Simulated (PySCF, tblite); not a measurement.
**C₆H₆F₂Ge: geometry, infrared bands and NMR shifts**

Aim: predict the infrared bands and NMR shifts of C₆H₆F₂Ge (`C#C[C@@]1(F)CC=[C]1[GeH2][F]`).

The runs use tblite 0.8.0 and PySCF 2.14.0, with density-fitted response routines of our own; the level of theory stands in each step. All values are computed, except where a source is named. Atoms count from 0, in the outputs and in this text.

**1. Starting geometry**

15 atoms, charge 0, multiplicity 1; geometry from: force field or distance geometry start.

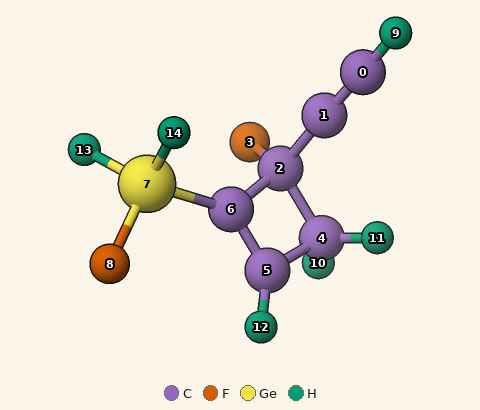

As it starts; carbon purple, fluorine orange, germanium yellow, hydrogen teal, atoms numbered.

**2. Optimising the geometry with GFN2-xTB**

What the job is given:

```
{"job": {"kind": "relax", "xc": "GFN2-xTB", "basis": "xTB"}, "charge": 0, "multiplicity": 1}
C      2.468700     1.378900    -0.187300
C      1.612700     0.600200    -0.532700
C      0.615400    -0.375200    -0.933900
F      0.527900    -0.599800    -2.299300
C      0.767000    -1.642300    -0.182700
C     -0.513400    -1.270900     0.434000
C     -0.648200    -0.153600    -0.223700
Ge    -1.972500     1.225900    -0.233900
F     -3.326400     0.772200     0.805600
H      3.213300     2.090400     0.103200
H      0.687900    -2.586300    -0.765500
H      1.585700    -1.620900     0.550100
H     -1.126800    -1.767200     1.205400
H     -2.567200     1.461400    -1.636900
H     -1.328500     2.494900     0.369900
```

Run with:

```console
OMP_NUM_THREADS=1 python probes_run.py task.json out
```

This one command runs all jobs of the session in turn.

Log:

```text
step      E/eV     max force
  0    -739.90809    3.521
  1    -740.09189    2.345
  2    -740.16901    2.571
  3    -740.19378    2.693
  4    -740.25996    0.546
  5    -740.28751    0.345
  6    -740.31240    0.440
  7    -740.32048    0.293
  8    -740.32780    0.224
  9    -740.33242    0.230
 10    -740.33750    0.192
 11    -740.34122    0.152
 12    -740.34383    0.119
 13    -740.34533    0.115
 14    -740.34644    0.100
 15    -740.34763    0.086
 16    -740.34911    0.126
 17    -740.35072    0.157
 18    -740.35210    0.108
 19    -740.35304    0.069
 20    -740.35375    0.075
 21    -740.35454    0.102
 22    -740.35549    0.115
 23    -740.35653    0.084
 24    -740.35749    0.082
 25    -740.35837    0.099
 26    -740.35920    0.080
 27    -740.35999    0.080
 28    -740.36063    0.057
 29    -740.36106    0.044
 30    -740.36134    0.040
 31    -740.36154    0.035
 32    -740.36169    0.025
 33    -740.36179    0.025
 34    -740.36187    0.020
 35    -740.36192    0.015
 36    -740.36196    0.015
 37    -740.36198    0.014
 38    -740.36201    0.016
 39    -740.36204    0.023
 40    -740.36209    0.022
 41    -740.36213    0.016
 42    -740.36217    0.018
 43    -740.36223    0.024
 44    -740.36233    0.039
 45    -740.36246    0.044
 46    -740.36259    0.028
 47    -740.36267    0.019
 48    -740.36271    0.014
 49    -740.36276    0.021
 50    -740.36281    0.020
 51    -740.36286    0.021
 52    -740.36289    0.017
 53    -740.36291    0.010
 54    -740.36293    0.008
```

Along the way: (not every step is listed)

| step | energy from step 0 (eV) | largest force (eV/Å) |
| --- | --- | --- |
| 0 | 0.0000 | 3.5209 |
| 1 | -0.1838 | 2.3449 |
| 2 | -0.2609 | 2.5712 |
| 3 | -0.2857 | 2.6926 |
| 4 | -0.3519 | 0.5460 |
| 5 | -0.3794 | 0.3448 |
| 6 | -0.4043 | 0.4402 |
| 7 | -0.4124 | 0.2925 |
| 8 | -0.4197 | 0.2239 |
| 12 | -0.4357 | 0.1189 |
| 16 | -0.4410 | 0.1259 |
| 20 | -0.4457 | 0.0755 |
| 24 | -0.4494 | 0.0819 |
| 28 | -0.4525 | 0.0569 |
| 32 | -0.4536 | 0.0252 |
| 36 | -0.4539 | 0.0148 |
| 40 | -0.4540 | 0.0217 |
| 44 | -0.4542 | 0.0394 |
| 48 | -0.4546 | 0.0141 |
| 49 | -0.4547 | 0.0210 |
| 50 | -0.4547 | 0.0197 |
| 51 | -0.4548 | 0.0211 |
| 52 | -0.4548 | 0.0170 |
| 53 | -0.4548 | 0.0100 |
| 54 | -0.4548 | 0.0082 |

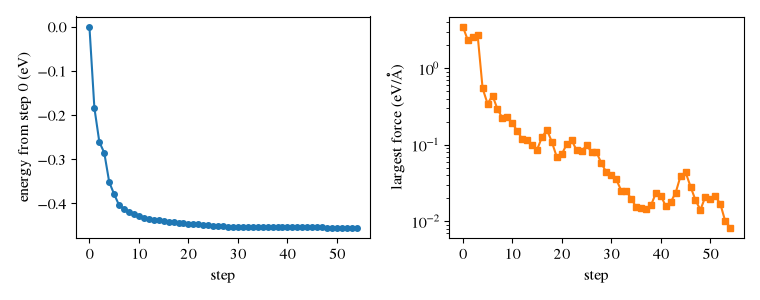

Energy and force, step by step.

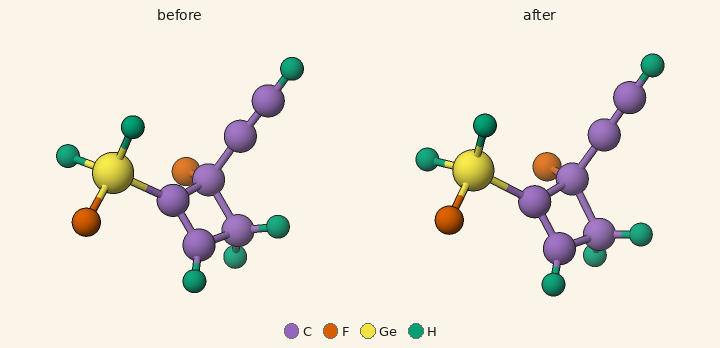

Before and after, at one scale.

Close pairs (by a distance rule), those that changed most:

| bond | before (Å) | after (Å) | change (Å) |
| --- | --- | --- | --- |
| C2–C4 | 1.481 | 1.556 | +0.075 |
| C2–C6 | 1.466 | 1.522 | +0.056 |
| Ge7–H14 | 1.546 | 1.504 | -0.042 |
| Ge7–H13 | 1.542 | 1.500 | -0.042 |
| C5–C6 | 1.303 | 1.338 | +0.035 |
| C4–C5 | 1.469 | 1.502 | +0.033 |
| C5–H12 | 1.103 | 1.075 | -0.029 |
| C4–H10 | 1.112 | 1.089 | -0.023 |

The final coordinates are the input of the step that follows.

**3. Vibrational analysis with GFN2-xTB**

What the job is given:

```
{"job": {"kind": "ir", "xc": "GFN2-xTB", "basis": "xTB"}, "charge": 0, "multiplicity": 1}
C      2.527420     1.432385    -0.236869
C      1.698844     0.613054    -0.512446
C      0.674435    -0.344141    -0.852674
F      0.545688    -0.438106    -2.228511
C      0.745985    -1.723815    -0.137000
C     -0.562491    -1.331625     0.486899
C     -0.659629    -0.155879    -0.144478
Ge    -1.949975     1.278381    -0.282035
F     -3.245486     0.791008     0.782893
H      3.263555     2.137100     0.012566
H      0.695181    -2.561401    -0.830746
H      1.590253    -1.851517     0.539539
H     -1.189741    -1.836781     1.198882
H     -2.629913     1.402376    -1.613747
H     -1.508540     2.596951     0.290159
```

Log:

```text
mode    cm-1     km/mol
  1      26.3      5.07
  2      64.8      0.80
  3      81.6      6.89
  4     118.2      0.88
  5     143.1      3.71
  6     190.0      2.39
  7     228.3      0.80
  8     342.0     33.68
  9     351.7      2.54
 10     416.4     41.43
 11     468.4     11.87
 12     484.0    146.67
 13     516.2      2.41
 14     537.0     66.41
 15     583.1     14.31
 16     638.4     27.91
 17     658.2    140.60
 18     669.0     14.69
 19     680.9     10.22
 20     779.1    237.65
 21     783.3     34.35
 22     884.0     24.51
 23     938.0      3.26
 24     989.5     14.71
 25    1016.6      7.08
 26    1055.4     27.11
 27    1123.6     79.13
 28    1164.2     17.39
 29    1217.5      5.66
 30    1231.7     26.99
 31    1426.8      4.95
 32    1624.9     18.20
 33    1940.7    221.50
 34    1997.3    446.35
 35    2276.3      1.03
 36    2994.4     20.42
 37    3007.0     14.34
 38    3121.8     18.62
 39    3394.8     11.62
```

Which atoms move in the most intense modes:

| cm⁻¹ | km/mol | atoms |
| --- | --- | --- |
| 416 | 41.4 | H13 27 %, H14 26 % |
| 484 | 146.7 | F8 76 %, Ge7 20 % |
| 537 | 66.4 | H13 28 %, H14 27 %, C6 24 % |
| 658 | 140.6 | H13 34 %, H14 29 %, H9 26 % |
| 779 | 237.7 | H13 45 %, H14 43 % |
| 1124 | 79.1 | C2 44 %, C6 24 %, H11 14 % |
| 1941 | 221.5 | H14 70 %, H13 29 % |
| 1997 | 446.4 | H13 70 %, H14 28 % |

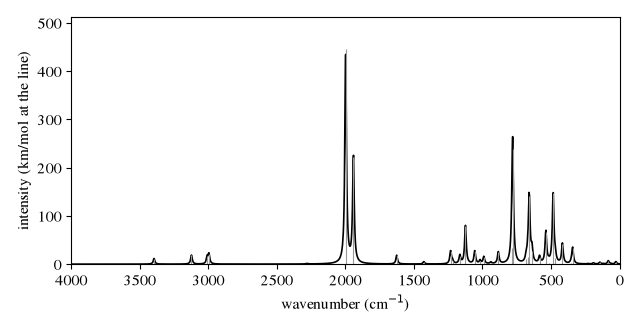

The infrared spectrum from these modes, unscaled. Lines are broadened to a width of 14 cm⁻¹ (Lorentzian).

**4. Nuclear shieldings: PBE0/pcSseg-1**

The job, as its differences from that of step 3:

```diff
@@ -1,2 +1,2 @@
-{"job": {"kind": "ir", "xc": "GFN2-xTB", "basis": "xTB"}, "charge": 0, "multiplicity": 1}
+{"job": {"kind": "nmr", "xc": "PBE0", "basis": "pcSseg-1"}, "charge": 0, "multiplicity": 1}
 C      2.527420     1.432385    -0.236869
```

Level: GIAO PBE0/pcSseg-1 NMR shielding, non-relativistic, gas phase.

Log:

```text
coarse grid: 63928 points
cycle   1  E = -2507.6782161951  dE =  6.823e-01  |g| = 1.181e+00  |ddm| = 3.973e+00
cycle   2  E = -2507.4872940439  dE =  1.909e-01  |g| = 1.620e+00  |ddm| = 1.877e+00
cycle   3  E = -2507.8281475770  dE = -3.409e-01  |g| = 2.636e-01  |ddm| = 1.226e+00
cycle   4  E = -2507.8382768383  dE = -1.013e-02  |g| = 9.662e-02  |ddm| = 2.375e-01
cycle   5  E = -2507.8395462234  dE = -1.269e-03  |g| = 5.232e-02  |ddm| = 9.433e-02
cycle   6  E = -2507.8401778112  dE = -6.316e-04  |g| = 6.949e-03  |ddm| = 3.840e-02
cycle   7  E = -2507.8401858140  dE = -8.003e-06  |g| = 3.295e-03  |ddm| = 7.090e-03
cycle   8  E = -2507.8401882256  dE = -2.412e-06  |g| = 8.989e-04  |ddm| = 3.211e-03
final grid: 135728 points
cycle   9  E = -2507.8401386972  dE =  2.826e-07  |g| = 1.491e-03  |ddm| = 3.687e-03
cycle  10  E = -2507.8401374287  dE =  1.268e-06  |g| = 2.693e-03  |ddm| = 3.490e-03
cycle  11  E = -2507.8401392431  dE = -1.814e-06  |g| = 1.583e-04  |ddm| = 2.249e-03
cycle  12  E = -2507.8401392476  dE = -4.482e-09  |g| = 3.005e-05  |ddm| = 1.331e-04
cycle  13  E = -2507.8401392478  dE = -1.846e-10  |g| = 9.464e-06  |ddm| = 2.464e-05
converged SCF energy = -2507.8401392478

GIAO shielding tensors (ppm)
atom      isotropic    diamagn.    paramagn.     s11        s22        s33       span
  0 C      102.004     257.858    -155.854     37.259     41.085    227.668    190.409
  1 C      101.891     263.681    -161.790      0.821      4.543    300.310    299.490
  2 C       97.888     234.308    -136.421     67.267     85.437    140.958     73.691
  3 F      338.134     471.121    -132.987    285.390    349.598    379.414     94.024
  4 C      136.528     253.845    -117.316    116.104    139.584    153.898     37.793
  5 C       20.693     252.746    -232.054   -110.130     12.473    159.734    269.865
  6 C       29.832     260.918    -231.086    -70.238     32.598    127.137    197.376
  7 Ge    1347.685    2752.508   -1404.823   1239.173   1252.015   1551.868    312.695
  8 F      444.211     474.039     -29.828    401.020    457.350    474.264     73.244
  9 H       29.450      34.194      -4.744     24.735     25.165     38.451     13.716
 10 H       28.422      29.217      -0.795     25.763     26.681     32.822      7.058
 11 H       28.513      29.179      -0.666     25.285     27.664     32.591      7.306
 12 H       24.177      31.822      -7.645     21.449     24.079     27.003      5.555
 13 H       26.011      26.914      -0.902     19.365     21.902     36.767     17.401
 14 H       25.962      27.275      -1.314     19.371     22.116     36.398     17.026
```

Wall time 85 s (1 thread of Intel Xeon at 2.70GHz, shared host); peak memory 1 GiB.

Shifts follow as δ = σ(reference) − σ, with reference shieldings (ppm) from runs at the same level and on the same kind of geometry: 1H TMS 31.72, 13C TMS 186.9, 19F CFCl3 170.9, 73Ge GeMe4 1331. The references are single molecules in the gas phase, so shifts against H2O, NH3, PH3, H3PO4 or CFCl3 are not on the usual liquid scales and can be off by tens of ppm.

| atoms | environment | σ (ppm) | δ (ppm) |
| --- | --- | --- | --- |
| C5 | alkene CH | 20.7 | 166.2 |
| C6 | fully substituted alkene carbon | 29.8 | 157.1 |
| C2 | allylic fully substituted sp3 carbon bonded to F | 97.9 | 89.0 |
| C1 | alkyne carbon | 101.9 | 85.0 |
| C0 | terminal alkyne carbon | 102.0 | 84.9 |
| C4 | allylic sp3 CH2 | 136.5 | 50.4 |
| H12 | hydrogen on an alkene CH | 24.18 | 7.54 |
| H14 | hydrogen on a germanium bonded to C, F | 25.96 | 5.76 |
| H13 | hydrogen on a germanium bonded to C, F | 26.01 | 5.71 |
| H10 | hydrogen on an allylic sp3 CH2 | 28.42 | 3.30 |
| H11 | hydrogen on an allylic sp3 CH2 | 28.51 | 3.20 |
| H9 | hydrogen on a terminal alkyne carbon | 29.45 | 2.27 |
| F3 | fluorine on an sp3 carbon | 338.1 | -167.2 |
| F8 | fluorine bonded to Ge | 444.2 | -273.3 |
| Ge7 | germanium bonded to C, F, 2 H | 1348 | -17 |

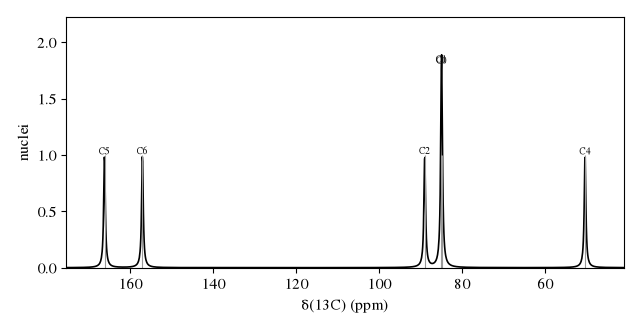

13C lines at the computed shifts, without couplings. Lines are broadened to a width of 0.46 ppm (Lorentzian).

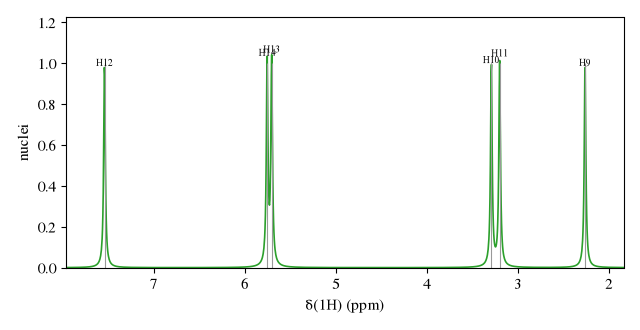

1H lines at the computed shifts, without couplings. Lines are broadened to a width of 0.02 ppm (Lorentzian).

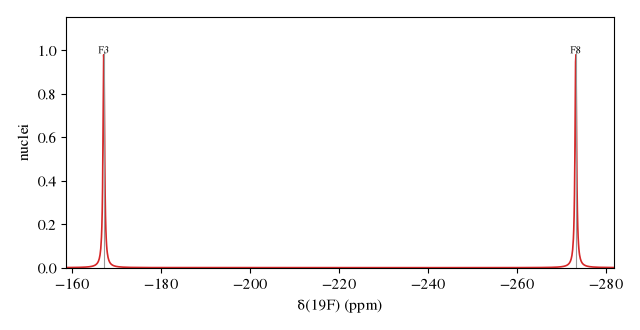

19F lines at the computed shifts, without couplings. Lines are broadened to a width of 0.42 ppm (Lorentzian).

Charges from the same density, by scheme (e):

| atoms | Mulliken | IAO | Hirshfeld | ESP fit |
| --- | --- | --- | --- | --- |
| C0 | -0.36 | -0.21 | -0.09 | -0.36 |
| C1 | 0.34 | -0.05 | -0.05 | -0.11 |
| C2 | 0.08 | 0.31 | 0.11 | 0.55 |
| F3 | -0.30 | -0.31 | -0.11 | -0.26 |
| C4 | -0.07 | -0.27 | -0.07 | -0.38 |
| C5 | -0.10 | -0.09 | -0.01 | 0.08 |
| C6 | -0.38 | -0.29 | -0.10 | -0.38 |
| Ge7 | 0.90 | 0.96 | 0.45 | 0.64 |
| F8 | -0.51 | -0.55 | -0.26 | -0.36 |

Hirshfeld charges:

C0 -0.09; C1 -0.05; C2 0.11; F3 -0.11; C4 -0.07; C5 -0.01; C6 -0.10; Ge7 0.45; F8 -0.26; H9 0.10; H10 0.05; H11 0.05; H12 0.07; H13 -0.05; H14 -0.06

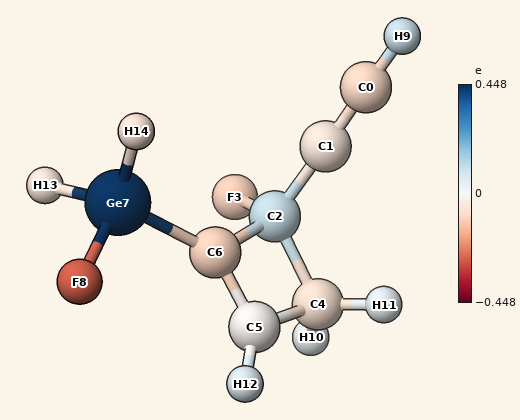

Hirshfeld charges, as colours on the atoms.

Mayer bond orders: C0–C1 2.51, C1–C2 0.84, C2–F3 0.92, C2–C4 1.00, C4–C5 1.03, C5–C6 1.77, C6–Ge7 0.79, Ge7–F8 0.79, C6–C2 0.96.

Ring of atoms C2, C4, C5, C6: NICS(0) 3.2, NICS(1) -2.0, NICS(1)zz 2.9 ppm (means of both faces).

**5. Outcome**

| quantity | value |
| --- | --- |
| strongest single infrared mode (GFN2-xTB) | 1997 cm⁻¹, 446 km/mol |
| zero-point energy (GFN2-xTB) | 57.4 kcal/mol |
| 13C shifts against TMS (PBE0/pcSseg-1) | 166.2, 157.1, 89.0, 85.0, 84.9, 50.4 ppm |
| 1H shifts against TMS (PBE0/pcSseg-1) | 7.54, 5.76, 5.71, 3.30, 3.20, 2.27 ppm |
| 19F shifts against CFCl3 (PBE0/pcSseg-1) | -167.2, -273.3 ppm |
| 73Ge shifts against GeMe4 (PBE0/pcSseg-1) | -17 ppm |

Relaxing lowered the energy by 0.455 eV in 54 steps; the close pair that moved most is C2–C4, from 1.481 to 1.556 Å. All 39 modes are real, so the xTB geometry is a minimum. The strongest single mode, at 1997 cm⁻¹, moves mainly H13. GFN2-xTB is a fitted tight-binding method: band positions and strengths are rough. Its intensities can rank the bands wrongly. H12 (hydrogen on an alkene CH) lies farthest downfield among hydrogen, at 7.54 ppm; olefinic region. Spin-orbit coupling is left out, which matters for shieldings and couplings at and beside the heavy atoms.
